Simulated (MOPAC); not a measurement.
Property calculation of C₃H₈Si₂

System: C₃H₈Si₂, SMILES [SiH3]C1C=C[SiH2]1.
Method: PM6-D3, closed shell, dispersion D3, COSMO solvent (MOPAC 23.2.5).

The geometry: force field.

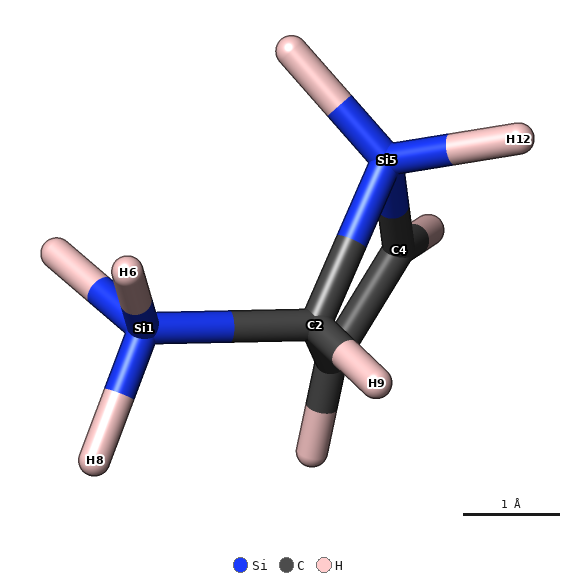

*The input geometry (stick view, seen at a tilt; atoms are numbered from 1 in the order of the input).*

Bond lengths as drawn: C–C 1.42 to 1.55 Å, C–H 1.06 to 1.14 Å, C–Si 1.83 to 1.91 Å and H–Si 1.47 to 1.54 Å.

**Input (calc.mop)**
```
1SCF NSPA=42 EPS=200 LOCALIZE ENPART GEO-OK RSOLV=1.0 PM6-D3 THREADS=1 AUX(PRECISION=6)
PM6-D3 properties

Si -1.52590 1  1.06510 1  0.13270 1
C   0.08390 1  0.24940 1  0.60710 1
C  -0.01380 1 -1.29600 1  0.58400 1
C   1.05760 1 -1.59130 1 -0.30440 1
Si  1.42810 1  0.14460 1 -0.74880 1
H  -1.34990 1  2.58260 1 -0.06790 1
H  -2.10700 1  0.55880 1 -1.13530 1
H  -2.54050 1  0.95390 1  1.19520 1
H   0.47170 1  0.70610 1  1.58010 1
H  -0.61300 1 -1.96650 1  1.21360 1
H   1.34970 1 -2.55340 1 -0.64600 1
H   2.80970 1  0.54710 1 -0.27400 1
H   0.96990 1  0.56500 1 -2.12160 1
```

**File mol.xyz**
```
13
PM6-D3 properties
Si    -1.525900     1.065100     0.132700
C      0.083900     0.249400     0.607100
C     -0.013800    -1.296000     0.584000
C      1.057600    -1.591300    -0.304400
Si     1.428100     0.144600    -0.748800
H     -1.349900     2.582600    -0.067900
H     -2.107000     0.558800    -1.135300
H     -2.540500     0.953900     1.195200
H      0.471700     0.706100     1.580100
H     -0.613000    -1.966500     1.213600
H      1.349700    -2.553400    -0.646000
H      2.809700     0.547100    -0.274000
H      0.969900     0.565000    -2.121600
```

Hardware: 1 thread of Arm Neoverse N1, 90 GiB of memory available, shared host.

Launch command:
```bash
obabel mol.xyz -omop -xk "1SCF NSPA=42 EPS=200 LOCALIZE ENPART GEO-OK RSOLV=1.0 PM6-D3 THREADS=1 AUX(PRECISION=6)" -O calc.mop
mopac calc.mop
```

**Output**
```
MOPAC v23.2.5
PM6-D3 CALCULATION RESULTS

 *  GEO-OK     - OVERRIDE INTERATOMIC DISTANCE AND OTHER SAFETY CHECKS
 *  PM6-D3     - CORRECT DISPERSION USING D3 METHOD
 *  EPS=200    - USE COSMO IMPLICIT SOLVATION MODEL
 *  RSOLV=  1.000
 *  NSPA=   42
 *  1SCF       - DO 1 SCF AND THEN STOP
 *  THREADS=1  - MULTI-THREADING NOT USED
 *  AUX        - OUTPUT AUXILIARY INFORMATION
 *  ENPART     - ENERGY TO BE PARTITIONED INTO COMPONENTS
 *  LOCALIZE   - LOCALIZED ORBITALS TO BE PRINTED
1SCF NSPA=42 EPS=200 LOCALIZE ENPART GEO-OK RSOLV=1.0 PM6-D3 THREADS=1 AUX(PRECISION=6)
 PM6-D3 properties

   ATOM   CHEMICAL          X               Y               Z
  NUMBER   SYMBOL      (ANGSTROMS)     (ANGSTROMS)     (ANGSTROMS)

     1      Si         -1.52590000  *   1.06510000  *   0.13270000  *
     2       C          0.08390000  *   0.24940000  *   0.60710000  *
     3       C         -0.01380000  *  -1.29600000  *   0.58400000  *
     4       C          1.05760000  *  -1.59130000  *  -0.30440000  *
     5      Si          1.42810000  *   0.14460000  *  -0.74880000  *
     6       H         -1.34990000  *   2.58260000  *  -0.06790000  *
     7       H         -2.10700000  *   0.55880000  *  -1.13530000  *
     8       H         -2.54050000  *   0.95390000  *   1.19520000  *
     9       H          0.47170000  *   0.70610000  *   1.58010000  *
    10       H         -0.61300000  *  -1.96650000  *   1.21360000  *
    11       H          1.34970000  *  -2.55340000  *  -0.64600000  *
    12       H          2.80970000  *   0.54710000  *  -0.27400000  *
    13       H          0.96990000  *   0.56500000  *  -2.12160000  *

          CARTESIAN COORDINATES

    NO.       ATOM           X           Y           Z

     1        Si         -1.5259      1.0651      0.1327
     2         C          0.0839      0.2494      0.6071
     3         C         -0.0138     -1.2960      0.5840
     4         C          1.0576     -1.5913     -0.3044
     5        Si          1.4281      0.1446     -0.7488
     6         H         -1.3499      2.5826     -0.0679
     7         H         -2.1070      0.5588     -1.1353
     8         H         -2.5405      0.9539      1.1952
     9         H          0.4717      0.7061      1.5801
    10         H         -0.6130     -1.9665      1.2136
    11         H          1.3497     -2.5534     -0.6460
    12         H          2.8097      0.5471     -0.2740
    13         H          0.9699      0.5650     -2.1216

           Empirical Formula: C3 H8 Si2  =    13 atoms

      MOLECULAR POINT GROUP   :   C1

      RHF CALCULATION, NO. OF DOUBLY OCCUPIED LEVELS = 14

 -------------------------------------------------------------------------------
 1SCF NSPA=42 EPS=200 LOCALIZE ENPART GEO-OK RSOLV=1.0 PM6-D3 THREADS=1 AUX(PRECISION=6)
 PM6-D3 properties

     1SCF WAS SPECIFIED, SO BFGS WAS NOT USED
     SCF FIELD WAS ACHIEVED

                              PM6-D3 CALCULATION

          FINAL HEAT OF FORMATION =         27.23474 KCAL/MOL =     113.95013 KJ/MOL
          VAN DER WAALS AREA      =        150.42 SQUARE ANGSTROMS

          DIELECTRIC ENERGY       =         -0.06812 EV
          COSMO AREA              =        150.42 SQUARE ANGSTROMS
          COSMO VOLUME            =        150.92 CUBIC ANGSTROMS

          IONIZATION POTENTIAL    =          9.327587 EV
          HOMO LUMO ENERGIES (EV) =         -9.328  0.050
          NO. OF FILLED LEVELS    =         14
          MOLECULAR WEIGHT        =        100.2672         POINT GROUP:  C1

          MOLECULAR DIMENSIONS (Angstroms)

            Atom       Atom       Distance
            H    11    H     6     5.83100
            H    12    H     8     4.69707
            H    13    H     9     3.43696

          SCF CALCULATIONS        =          2

          WALL-CLOCK TIME         =      0.027 SECONDS
          COMPUTATION TIME        =      0.028 SECONDS

   ATOM   CHEMICAL          X               Y               Z
  NUMBER   SYMBOL      (ANGSTROMS)     (ANGSTROMS)     (ANGSTROMS)

     1      Si         -1.52590000  *   1.06510000  *   0.13270000  *
     2       C          0.08390000  *   0.24940000  *   0.60710000  *
     3       C         -0.01380000  *  -1.29600000  *   0.58400000  *
     4       C          1.05760000  *  -1.59130000  *  -0.30440000  *
     5      Si          1.42810000  *   0.14460000  *  -0.74880000  *
     6       H         -1.34990000  *   2.58260000  *  -0.06790000  *
     7       H         -2.10700000  *   0.55880000  *  -1.13530000  *
     8       H         -2.54050000  *   0.95390000  *   1.19520000  *
     9       H          0.47170000  *   0.70610000  *   1.58010000  *
    10       H         -0.61300000  *  -1.96650000  *   1.21360000  *
    11       H          1.34970000  *  -2.55340000  *  -0.64600000  *
    12       H          2.80970000  *   0.54710000  *  -0.27400000  *
    13       H          0.96990000  *   0.56500000  *  -2.12160000  *

                             CARTESIAN COORDINATES

   1   Si       -1.525900000     1.065100000     0.132700000
   2    C        0.083900000     0.249400000     0.607100000
   3    C       -0.013800000    -1.296000000     0.584000000
   4    C        1.057600000    -1.591300000    -0.304400000
   5   Si        1.428100000     0.144600000    -0.748800000
   6    H       -1.349900000     2.582600000    -0.067900000
   7    H       -2.107000000     0.558800000    -1.135300000
   8    H       -2.540500000     0.953900000     1.195200000
   9    H        0.471700000     0.706100000     1.580100000
  10    H       -0.613000000    -1.966500000     1.213600000
  11    H        1.349700000    -2.553400000    -0.646000000
  12    H        2.809700000     0.547100000    -0.274000000
  13    H        0.969900000     0.565000000    -2.121600000

           Empirical Formula: C3 H8 Si2  =    13 atoms

      MOLECULAR POINT GROUP   :   C1

                  EIGENVALUES
 -27.97714 -22.17856 -19.52794 -18.01808 -16.26879 -15.07024 -13.38376 -12.50218
 -11.34785 -11.23554 -11.05419 -10.37980 -10.01445  -9.32759   0.04988   0.43849
   0.52807   0.73157   1.22693   1.28377   1.52617   1.78048   1.98093   2.11744
   2.42068   3.06408   3.14626   4.08000   4.24906   4.45900   4.56680   4.68215
   4.80577   4.95182   5.47157   6.06643   6.29799   6.87996

              NET ATOMIC CHARGES AND DIPOLE CONTRIBUTIONS

  ATOM NO.   TYPE          CHARGE      No. of ELECS.   s-Pop       p-Pop       d-Pop
    1         Si           0.187024        3.8130     1.20883     2.01195     0.59220
    2          C          -0.734507        4.7345     1.11173     3.62278
    3          C           0.095721        3.9043     1.13094     2.77334
    4          C          -0.514891        4.5149     1.15482     3.36007
    5         Si           0.370261        3.6297     1.19446     1.80405     0.63123
    6          H           0.000406        0.9996     0.99959
    7          H          -0.005829        1.0058     1.00583
    8          H          -0.001902        1.0019     1.00190
    9          H           0.225018        0.7750     0.77498
   10          H           0.157586        0.8424     0.84241
   11          H           0.152243        0.8478     0.84776
   12          H           0.035765        0.9642     0.96423
   13          H           0.033106        0.9669     0.96689
 DIPOLE           X         Y         Z       TOTAL
 POINT-CHG.     0.000     1.246    -0.543     1.359
 HYBRID         0.383    -0.983     0.820     1.336
 SUM            0.384     0.263     0.277     0.541

          ATOMIC ORBITAL ELECTRON POPULATIONS

     Atom    s        px        py        pz      x^2-y^2     xz        z^2       yz        xy
    1 Si   1.20883   0.59332   0.69452   0.72411   0.17079   0.20600   0.10803   0.04741   0.05998
    2  C   1.11173   1.28833   1.07393   1.26053
    3  C   1.13094   0.91860   0.93564   0.91909
    4  C   1.15482   1.07053   1.19504   1.09450
    5 Si   1.19446   0.65529   0.49184   0.65692   0.17999   0.11186   0.16609   0.08717   0.08611
    6  H   0.99959
    7  H   1.00583
    8  H   1.00190
    9  H   0.77498
   10  H   0.84241
   11  H   0.84776
   12  H   0.96423
   13  H   0.96689

          NUMBER OF ITERATIONS =  10
          LOCALIZATION VALUE =   6.971376358

  NUMBER OF CENTERS  LMO ENERGY     COMPOSITION OF ORBITALS
                                    (AS PERCENT OF THE LMO)

   1    2.0509        -19.11781   C  4 49.75   C  3 48.98   SI 5  1.01
   2    1.9727        -17.97537   C  3 57.67   H 10 41.75
   3    2.1121        -17.16937   C  2 51.11   C  3 46.04   SI 1  1.29   SI 5  1.17
   4    1.9815        -17.02240   C  4 57.11   H 11 42.24
   5    2.0718        -16.20598   C  2 57.77   H  9 38.53   SI 1  1.77   SI 5  1.16
   6    1.8888        -14.78928   C  4 63.42   SI 5 35.67
   7    1.9434        -14.68561   C  2 62.87   SI 1 34.51   SI 5  1.04
   8    1.9231        -13.80593   C  2 64.44   SI 5 32.28   SI 1  2.30
   9    2.0164        -13.72880   SI 5 52.04   H 13 47.45
  10    2.0090        -13.55925   SI 5 52.28   H 12 47.38
  11    2.0121        -13.50597   SI 1 50.13   H  8 49.57
  12    2.0142        -13.49602   SI 1 49.90   H  7 49.75
  13    2.0137        -13.06484   SI 1 50.20   H  6 49.46
  14    2.1368        -10.15947   C  4 54.51   C  3 41.15   SI 5  3.97

                     LOCALIZED ORBITALS

    ROOT NO.    1           2           3           4           5           6

           -19.11781   -17.97537   -17.16937   -17.02240   -16.20598   -14.78928

  S Si   1  -0.00873     0.00411     0.00259    -0.00051     0.00199     0.00494
 PX Si   1  -0.01834     0.01213     0.00651     0.00104     0.04105     0.00545
 PY Si   1   0.00458    -0.02340     0.06752    -0.00489     0.01472    -0.00392
 PZ Si   1  -0.00490     0.00595    -0.00930    -0.00307     0.07473     0.00804
 X2 Si   1  -0.00928    -0.00717     0.07717    -0.00385     0.01685    -0.00390
 XZ Si   1  -0.00580    -0.00286     0.00533    -0.00509     0.08050     0.01196
 Z2 Si   1  -0.00325    -0.00473     0.01160    -0.00260     0.04459     0.00264
 YZ Si   1  -0.00196    -0.00152     0.02317    -0.00094    -0.00713    -0.00217
 XY Si   1  -0.00282     0.00741     0.03932    -0.00311     0.03721     0.00088

  S  C   2   0.01663    -0.02384    -0.32393     0.01787     0.36132    -0.02643
 PX  C   2  -0.00379    -0.00376     0.06666     0.00308     0.22505    -0.01262
 PY  C   2  -0.00133     0.00726     0.63082    -0.02175     0.21435     0.01126
 PZ  C   2   0.00309     0.01047    -0.06119    -0.00314     0.59211     0.01492

  S  C   3  -0.41156     0.51210    -0.36339    -0.01838    -0.00948    -0.00648
 PX  C   3  -0.39828    -0.32996     0.03487    -0.00314     0.03676     0.01259
 PY  C   3   0.19047    -0.32610    -0.56813    -0.02893     0.00355     0.03117
 PZ  C   3   0.35432     0.31504    -0.06614    -0.00265     0.05086    -0.01722

  S  C   4  -0.38268    -0.02364     0.02187     0.43789     0.00459     0.48466
 PX  C   4   0.45048     0.00383    -0.00249     0.15415    -0.03802     0.26987
 PY  C   4  -0.04335    -0.01816    -0.01141    -0.57258     0.00168     0.51662
 PZ  C   4  -0.38247     0.00295    -0.00469    -0.16672    -0.03376    -0.24399

  S Si   5   0.01125     0.02678     0.00142    -0.01790     0.00355     0.30896
 PX Si   5   0.03469    -0.01797     0.03125     0.01203    -0.00003    -0.03999
 PY Si   5   0.01729    -0.02364     0.03732    -0.03696     0.01890    -0.43543
 PZ Si   5  -0.02931     0.01964    -0.03096    -0.01441     0.06552     0.05515
 X2 Si   5  -0.01506    -0.01213    -0.04754     0.01809    -0.04515    -0.22340
 XZ Si   5  -0.00282     0.00499     0.02493     0.00237     0.00914    -0.00242
 Z2 Si   5  -0.00504    -0.00507    -0.03023     0.00863     0.06554    -0.12264
 YZ Si   5   0.05591     0.02015     0.04574     0.03016     0.02052    -0.04220
 XY Si   5  -0.06537    -0.02308    -0.04986    -0.02422     0.00744     0.01747

  S  H   6   0.00113     0.00920    -0.02473     0.00281    -0.00132    -0.00031

  S  H   7   0.00302    -0.00167     0.00104    -0.00009     0.02701    -0.00081

  S  H   8   0.00037    -0.00259     0.00072     0.00164    -0.00402    -0.00183

  S  H   9  -0.00972     0.00162    -0.00048     0.00111     0.62070     0.00221

  S  H  10   0.02856     0.64614     0.03594    -0.00057     0.00236     0.03048

  S  H  11   0.00673    -0.00039    -0.03113     0.64994     0.00049     0.00288

  S  H  12  -0.01848    -0.00292    -0.01438     0.01366    -0.00421    -0.05108

  S  H  13  -0.01667    -0.00330    -0.01484     0.01385     0.01857    -0.05074

    ROOT NO.    7           8           9          10          11          12

           -14.68561   -13.80593   -13.72880   -13.55925   -13.50597   -13.49602

  S Si   1  -0.31336     0.00663     0.00662     0.00557     0.41406     0.41514
 PX Si   1  -0.38008    -0.05526     0.03192     0.01074    -0.32634    -0.16873
 PY Si   1   0.19956    -0.01576    -0.00751    -0.00973    -0.06829    -0.20416
 PZ Si   1  -0.11106     0.06423    -0.01255     0.00570     0.38447    -0.43348
 X2 Si   1  -0.10160    -0.06899     0.00294    -0.00636     0.11695     0.01724
 XZ Si   1  -0.08809     0.08850    -0.01723     0.00884    -0.22992     0.16554
 Z2 Si   1   0.09073     0.03399     0.00872     0.00088     0.05999     0.15022
 YZ Si   1   0.04827    -0.04193    -0.00330    -0.00430    -0.01976     0.12074
 XY Si   1   0.14719    -0.00742     0.00145    -0.00062     0.01851     0.06137

  S  C   2  -0.41444    -0.38135    -0.01480    -0.01420    -0.01572    -0.01659
 PX  C   2   0.59295    -0.48677    -0.00431    -0.00287     0.00833     0.01049
 PY  C   2  -0.27937    -0.11873    -0.00861    -0.00830    -0.00879    -0.00795
 PZ  C   2   0.16531     0.49793     0.01041     0.00761     0.00633     0.00640

  S  C   3   0.00412     0.00178    -0.00239    -0.00068    -0.00267    -0.00026
 PX  C   3   0.05570    -0.01988     0.01456    -0.00985     0.00111    -0.00167
 PY  C   3  -0.01240    -0.01663    -0.00249    -0.00286     0.00092     0.00122
 PZ  C   3   0.04245     0.01834     0.01429    -0.01266     0.00160    -0.00128

  S  C   4  -0.01231     0.03211    -0.01498    -0.01489    -0.00029    -0.00010
 PX  C   4  -0.03027     0.00088    -0.01740     0.00304    -0.00257     0.00200
 PY  C   4  -0.00069     0.01570    -0.00666    -0.00741    -0.00071    -0.00010
 PZ  C   4  -0.04244    -0.00441    -0.00557     0.01558    -0.00022     0.00170

  S Si   5   0.00715    -0.28603     0.45877     0.45616     0.00719     0.00164
 PX Si   5   0.04759     0.29189    -0.15565     0.45300    -0.00826    -0.02183
 PY Si   5  -0.01976    -0.10377     0.14134     0.14442     0.00193     0.00215
 PZ Si   5   0.01147    -0.29011    -0.45160     0.15804     0.00904     0.00813
 X2 Si   5  -0.02838    -0.08473    -0.02271     0.16135    -0.00125     0.00619
 XZ Si   5  -0.01259     0.19689     0.08863     0.09106    -0.00571     0.00834
 Z2 Si   5   0.07592    -0.04687     0.19489    -0.11469     0.01125    -0.00368
 YZ Si   5   0.00446    -0.08075    -0.11428     0.05225     0.00082     0.00133
 XY Si   5   0.02871     0.07857    -0.04843     0.11590     0.00356     0.00253

  S  H   6   0.04663     0.00477    -0.00218     0.00037    -0.03229    -0.03347

  S  H   7   0.04986     0.00176    -0.00335    -0.00195    -0.03359     0.70531

  S  H   8   0.04796    -0.02527     0.00980     0.00103     0.70404    -0.03408

  S  H   9  -0.02446    -0.02035     0.00174     0.00722     0.00304     0.00352

  S  H  10   0.00236    -0.02398     0.00025    -0.00086     0.00239     0.00015

  S  H  11   0.00435    -0.01687     0.00778     0.00757     0.00067     0.00043

  S  H  12  -0.01461     0.05058    -0.04295     0.68831     0.00008     0.00735

  S  H  13   0.00146     0.05456     0.68883    -0.04242    -0.00389    -0.00035

    ROOT NO.   13          14

           -13.06484   -10.15947

  S Si   1   0.40239     0.01629
 PX Si   1   0.10241     0.01772
 PY Si   1   0.50513     0.01256
 PZ Si   1  -0.06215     0.00365
 X2 Si   1  -0.22189     0.02547
 XZ Si   1  -0.00202     0.00681
 Z2 Si   1  -0.12730     0.00274
 YZ Si   1  -0.06334    -0.00222
 XY Si   1   0.03359    -0.00518

  S  C   2  -0.01866     0.00634
 PX  C   2   0.00959     0.00578
 PY  C   2  -0.00176    -0.00177
 PZ  C   2   0.00455     0.00684

  S  C   3   0.00350    -0.03570
 PX  C   3   0.00696     0.43035
 PY  C   3   0.00740    -0.01040
 PZ  C   3   0.00865     0.47424

  S  C   4   0.00138     0.04045
 PX  C   4  -0.00412     0.48272
 PY  C   4   0.00225    -0.00890
 PZ  C   4  -0.00666     0.55707

  S Si   5   0.00170    -0.01125
 PX Si   5  -0.01373     0.07592
 PY Si   5   0.01585     0.01006
 PZ Si   5   0.00834     0.07269
 X2 Si   5  -0.00655    -0.02173
 XZ Si   5   0.00251     0.00145
 Z2 Si   5  -0.00382     0.05847
 YZ Si   5   0.00030    -0.11189
 XY Si   5   0.00100    -0.10964

  S  H   6   0.70325    -0.01293

  S  H   7  -0.03279    -0.00020

  S  H   8  -0.03209    -0.00485

  S  H   9   0.00332    -0.03196

  S  H  10  -0.00027     0.00860

  S  H  11   0.00176    -0.00270

  S  H  12   0.00314    -0.01712

  S  H  13  -0.00159     0.02328

          BONDING CONTRIBUTION OF EACH M.O.

  2.0361  1.9465  2.0819  1.9711  2.0401  1.8312  1.8726  1.8610  1.9578  1.9537
  1.9690  1.9703  1.9719  2.0906 -0.3309 -1.2197 -0.5927 -0.2972 -0.3285 -0.2393
 -0.8314 -0.2117 -0.2132 -0.1867 -0.7659 -1.9394 -1.3333 -1.7813 -1.4491 -1.7500
 -1.5698 -1.6531 -1.7212 -1.5688 -1.9395 -1.8653 -1.8200 -1.9456

            For more detail of energy partitioning, add keyword 'LARGE'

                    Total contribution from hydrogen bonds:         0.000 disp.:   -2.402 Tot:    -2.402 kcal/mol

***  SUMMARY OF ENERGY PARTITION  ***
 ---------------------------------------
     ONE-CENTER TERMS

 ELECTRON-NUCLEAR  (ONE-ELECTRON)         -818.2630 EV
 ELECTRON-ELECTRON (TWO-ELECTRON)          349.5600 EV

 TOTAL OF ONE-CENTER TERMS                -468.7030 EV
 ---------------------------------------
     TWO-CENTER TERMS

 RESONANCE ENERGY                         -137.2237 EV
 EXCHANGE ENERGY                           -61.9967 EV

 EXCHANGE + RESONANCE ENERGY:             -199.2203 EV

 ELECTRON-ELECTRON REPULSION              1702.1264 EV
 ELECTRON-NUCLEAR ATTRACTION             -3438.1942 EV
 NUCLEAR-NUCLEAR REPULSION                1783.2007 EV

 TOTAL ELECTROSTATIC INTERACTION            47.1330 EV

 GRAND TOTAL OF TWO-CENTER TERMS          -152.0874 EV
 ---------------------------------------
 ETOT (EONE + ETWO)                       -620.7904 EV

 *                    *
 * JOB ENDED NORMALLY *
 *                    *

 TOTAL JOB TIME:             0.04 SECONDS

 == MOPAC DONE ==
```

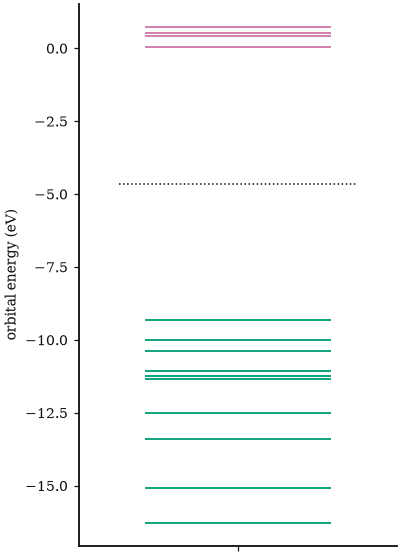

*Orbital energies near the frontier; the dotted line parts filled from empty levels, and levels within 0.02 eV of each other stand side by side.*

Highest filled −9.33 eV, lowest empty 0.05 eV, 9.38 eV apart.

**Summary**

| quantity | value |
| --- | --- |
| outcome | converged |
| heat of formation | 27.23 kcal/mol |
| basis functions | 38 |
| HOMO | −9.33 eV |
| LUMO | 0.05 eV |
| dipole moment | 0.54 D |
| peak memory | 0.072 GiB |

**Notes**

Settings chosen away from the usual ones: eps; keyword; nspa; rsolv. MOPAC's energies along a path are heats of formation.
